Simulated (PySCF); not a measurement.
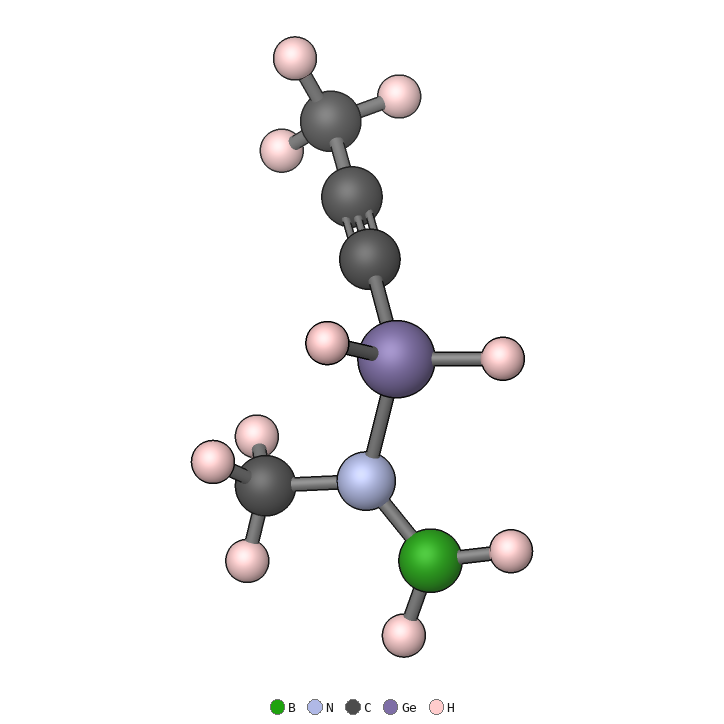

A ball-and-stick model of a molecule. Multiple sticks mark multiple bonds (one Kekulé form).

The computed structure is the end point of a GFN2-xTB optimisation. No frequency run is at hand to confirm it as a minimum.

Q: Count the atoms of each element.

A: C4H10BGeN, 17 atoms: 4 carbon, 10 hydrogen, 1 boron, 1 germanium and 1 nitrogen.

Q: Name functional groups in it.

A: Among them: alkyne, B–H bond.

Run time: the TDDFT CAM-B3LYP/def2-SVPD run behind this (17 atoms in its input) took 2.6 min of wall time on one thread of AMD EPYC, with a peak memory of 1.1 GiB. The host was shared, so the time is rough.
